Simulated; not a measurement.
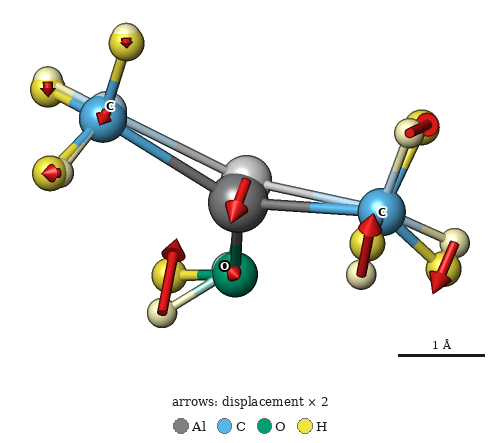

A relaxation of C$_{2}$H$_{7}$AlO. The starting structure is drawn faded, the final one solid; red arrows show the displacements, 2 times their true length. The two geometries are superimposed by the best rigid fit.

A ball-and-stick model, seen from a free direction.



Computed with an electronic-structure code, RKS PBE0-D4/def2-TZVP.

The input:
```yaml
crystal:
  periodic: [false, false, false]
  atoms:
    - {symbol: Al, position_ang: [0.162623, -0.171163, 0.094265]}
    - {symbol: C, position_ang: [0.343666, 1.621808, 0.875270]}
    - {symbol: C, position_ang: [-1.414764, -1.274474, 0.458279]}
    - {symbol: O, position_ang: [1.660005, -1.004857, -0.274080]}
    - {symbol: H, position_ang: [1.238871, 2.148840, 0.527493]}
    - {symbol: H, position_ang: [0.424332, 1.564823, 1.966324]}
    - {symbol: H, position_ang: [-0.521430, 2.261735, 0.667213]}
    - {symbol: H, position_ang: [-1.494921, -2.127099, -0.223399]}
    - {symbol: H, position_ang: [-2.341938, -0.698480, 0.370234]}
    - {symbol: H, position_ang: [-1.396011, -1.679401, 1.476262]}
    - {symbol: H, position_ang: [1.861910, -1.884201, 0.036961]}
basis:
  gaussian: {orbitals: def2-TZVP}
hamiltonian: {xc: pbe0, dispersion: d4}
relax: {f_tol: 0.005, max_steps: 200}
```

Run as
```bash
dft run in.yaml --threads 8 --pin off --events-out ev --progress --plain --max-ram 19148MiB
```

Question: Describe the change and its energy.

Answer: H11 moves most after the best rigid fit: 0.54 Å. Largest moves by element: H 0.54 Å, Al 0.31 Å, C 0.10 Å, O 0.10 Å. Some distances before and after: Al1–O4 1.753 → 1.705 Å, Al1–C2 1.964 → 1.945 Å. Bond angles that change, for instance: C2–Al1–C3 121.0° → 123.9°, C3–Al1–O4 117.3° → 120.2°. Among other motions, groups turn about Al1–O4 by about 40°, Al1–C2 by about 25°. Over 24 accepted moves (30 points after the start) the energy falls by 0.249 eV. The largest force component goes from 1.1 to 0.00086 eV/Å. The line search rejected the trial steps at points 8, 10, 12, 19, 28 of the run, counted from 0. 1 step only repeated the SCF at the same geometry. The forces were under the threshold at step 7 (counted from 0), but the run went on from there. Cost: 84 s on 8 threads of Intel Xeon @ 2.50GHz (shared host).
